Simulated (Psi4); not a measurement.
## GeH3S: energy and gradient calculation

- system: GeH3S, multiplicity 4, SMILES [SH][GeH2]
- method: r2SCAN/def2-TZVP, UKS (Psi4 1.11)

The run did not end well. The geometry is that of the parent species in another charge or spin state. The geometry comes from this level: PBE0-D4/def2-TZVP.

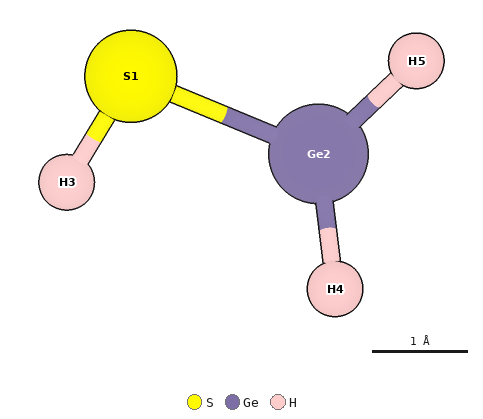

*The input geometry (ball-and-stick view, seen on its broad side; atoms are numbered from 1 in the order of the input). Sticks mark near contacts.*

Bond lengths as drawn: Ge–H 1.55 Å, Ge–S 2.22 Å and H–S 1.34 Å.

Outcome:

| quantity | value |
| --- | --- |
| outcome | stopped at the time limit |
| hardware | 1 thread of Intel Xeon @ 2.50GHz (Skylake/Cascade Lake), 189 GiB of memory available, shared host |
| wall time | 3.6 min |
| peak memory | 0.76 GiB |

Diagnosis:

The run was cut off by its time limit, so the output is incomplete.

Input (calc.py):
```python
import psi4

psi4.set_memory('1600 MB')
psi4.set_num_threads(1)
psi4.set_output_file('run.log', False)

with open('geh3s.xyz') as f:
    atoms = ''.join(f.readlines()[2:])
m = psi4.geometry('0 4\n' + atoms + 'symmetry c1')

psi4.set_options({
    'basis': 'def2-TZVP',
    'reference': 'uks',
    'puream': True,
    'e_convergence': 1e-09,
    'd_convergence': 1e-08,
    'scf_type': 'pk',
    'dft_radial_points': 99,
    'dft_spherical_points': 590,
    'maxiter': 200,
})

energy_value, wavefunction = psi4.gradient('R2SCAN', molecule=m, return_wfn=True)
psi4.oeprop(wavefunction, 'DIPOLE', 'MULLIKEN_CHARGES', 'QUADRUPOLE')
print('gradient / Eh bohr^-1')
print(energy_value.np.round(6))
print(f'energy = {wavefunction.energy():.10f} Eh')
```

File geh3s.xyz:
```
5
GeH3S
S      1.138600    -0.803200     0.659500
Ge    -0.389500     0.679300     0.030100
H      0.246200    -1.778900     0.894600
H     -1.364100     0.019600    -0.978800
H      0.418600     1.809400    -0.646900
```

Launched with:
```bash
python calc.py
```

The program's output:
```
h
    h
    h

    -----------------------------------------------------------------------

gradient() will perform analytic gradient computation.

   => Loading Basis Set <=

    Name: DEF2-TZVP
    Role: ORBITAL
    Keyword: BASIS

         ---------------------------------------------------------
                                   SCF
                              UKS Reference
                        1 Threads,   1525 MiB Core
         ---------------------------------------------------------

  ==> Geometry <==

    Molecular point group: c1
    Full point group: C1

    Geometry (in Angstrom), charge = 0, multiplicity = 4:

       Center              X                  Y                   Z               Mass
    ------------   -----------------  -----------------  -----------------  -----------------
         S            1.075190734641    -1.028924568365     0.452242687501    31.972071174400
         GE          -0.452909265359     0.453575431635    -0.177157312499    73.921177761000
         H            0.182790734641    -2.004624568365     0.687342687501     1.007825032230
         H           -1.427509265359    -0.206124568365    -1.186057312499     1.007825032230
         H            0.355190734641     1.583675431635    -0.854157312499     1.007825032230

  Running in c1 symmetry.

  Rotational constants: A =      2.76261  B =      0.14462  C =      0.14008 [cm^-1]
  Rotational constants: A =  82820.83511  B =   4335.70819  C =   4199.49424 [MHz]
  Nuclear repulsion =  162.595028682439732

  Charge       = 0
  Multiplicity = 4
  Electrons    = 51
  Nalpha       = 27
  Nbeta        = 24

  ==> Algorithm <==

  SCF Algorithm Type is PK.
  DIIS enabled.
  MOM disabled.
  Fractional occupation disabled.
  Guess Type is SAD.
  Energy threshold   = 1.00e-09
  Density threshold  = 1.00e-08
  Integral threshold = 1.00e-12

  ==> Primary Basis <==

  Basis Set: DEF2-TZVP
    Blend: DEF2-TZVP
    Number of shells: 41
    Number of basis functions: 103
    Number of Cartesian functions: 115
    Spherical Harmonics?: true
    Max angular momentum: 3

  ==> DFT Potential <==

   => LibXC <=

    Version 7.1.2

   => Composite Functional: R2SCAN <=

    r2SCAN Meta-GGA XC Functional  (0.1021/acs.jpclett.0c02405)

    Deriv               =              1
    GGA                 =           TRUE
    Meta                =           TRUE

    Exchange Hybrid     =          FALSE
    MP2 Hybrid          =          FALSE

   => Exchange Functionals <=

    1.0000   XC_MGGA_X_R2SCAN

   => Correlation Functionals <=

    1.0000   XC_MGGA_C_R2SCAN

   => LibXC Density Thresholds  <==

    XC_MGGA_C_R2SCAN:  1.00E-15
    XC_MGGA_X_R2SCAN:  1.00E-11

   => Molecular Quadrature <=

    Radial Scheme          =       TREUTLER
    Pruning Scheme         =           NONE
    Nuclear Scheme         =       TREUTLER

    Blocking Scheme        =         OCTREE
    BS radius alpha        =              1
    Pruning alpha          =              1
    Radial Points          =             99
    Spherical Points       =            590
    Total Points           =         276361
    Total Blocks           =           2045
    Max Points             =            256
    Max Functions          =            101
    Weights Tolerance      =       1.00E-15

  ==> Integral Setup <==

  Using in-core PK algorithm.
   Calculation information:
      Number of atoms:                   5
      Number of AO shells:              41
      Number of primitives:             83
      Number of atomic orbitals:       115
      Number of basis functions:       103

      Integral cutoff                 1.00e-12
      Number of threads:                 1

  Performing in-core PK
  Using 28692092 doubles for integral storage.
  We computed 336149 shell quartets total.
  Whereas there are 371091 unique shell quartets.

  ==> DiskJK: Disk-Based J/K Matrices <==

    J tasked:                  Yes
    K tasked:                   No
    wK tasked:                  No
    Memory [MiB]:              858
    Schwarz Cutoff:          1E-12

  Cached 16.7% of DFT collocation blocks in 0.275 [GiB].

  Minimum eigenvalue in the overlap matrix is 5.2290461111E-03.
  Reciprocal condition number of the overlap matrix is 1.1307691436E-03.
    Using symmetric orthogonalization.

  ==> Pre-Iterations <==

  SCF Guess: Superposition of Atomic Densities via on-the-fly atomic UHF (no occupation information).

   -------------------------
    Irrep   Nso     Nmo
   -------------------------
     A        103     103
   -------------------------
    Total     103     103
   -------------------------

  ==> Iterations <==

                        Total Energy        Delta E     RMS |[F,P]|

   @UKS iter SAD: -2473.76120152884505   -2.47376e+03   0.00000e+00
   @UKS iter   1: -2474.84789285945953   -1.08669e+00   3.16588e-02 DIIS/ADIIS
   @UKS iter   2: -2426.34937639398413    4.84985e+01   1.30919e-01 ADIIS
   @UKS iter   3: -2473.97103472521803   -4.76217e+01   4.10470e-02 DIIS/ADIIS
   @UKS iter   4: -2476.68533272061268   -2.71430e+00   3.07380e-03 DIIS/ADIIS
   @UKS iter   5: -2476.16906818966208    5.16265e-01   7.00756e-03 DIIS/ADIIS
   @UKS iter   6: -2476.73740092954176   -5.68333e-01   7.71796e-04 DIIS/ADIIS
   @UKS iter   7: -2476.74144818242985   -4.04725e-03   4.86072e-04 DIIS/ADIIS
   @UKS iter   8: -2476.74331841771254   -1.87024e-03   9.11759e-05 DIIS
   @UKS iter   9: -2476.74341188096605   -9.34633e-05   1.50595e-04 DIIS/ADIIS
   @UKS iter  10: -2476.74358721128874   -1.75330e-04   1.03640e-04 DIIS/ADIIS
   @UKS iter  11: -2476.74366757376629   -8.03625e-05   8.67695e-05 DIIS
   @UKS iter  12: -2476.74375618005479   -8.86063e-05   3.38752e-05 DIIS
   @UKS iter  13: -2476.74376987418964   -1.36941e-05   1.72684e-05 DIIS
   @UKS iter  14: -2476.74377355478964   -3.68060e-06   5.82220e-06 DIIS
   @UKS iter  15: -2476.74377413253114   -5.77742e-07   1.41947e-06 DIIS
   @UKS iter  16: -2476.74377414808578   -1.55546e-08   1.54700e-06 DIIS
   @UKS iter  17: -2476.74377418659606   -3.85103e-08   3.33635e-07 DIIS
   @UKS iter  18: -2476.74377418921722   -2.62116e-09   1.55475e-07 DIIS
   @UKS iter  19: -2476.74377418982749   -6.10271e-10   9.25957e-08 DIIS
   @UKS iter  20: -2476.74377418997210   -1.44610e-10   3.48561e-08 DIIS
   @UKS iter  21: -2476.74377418998756   -1.54614e-11   1.24074e-08 DIIS
```
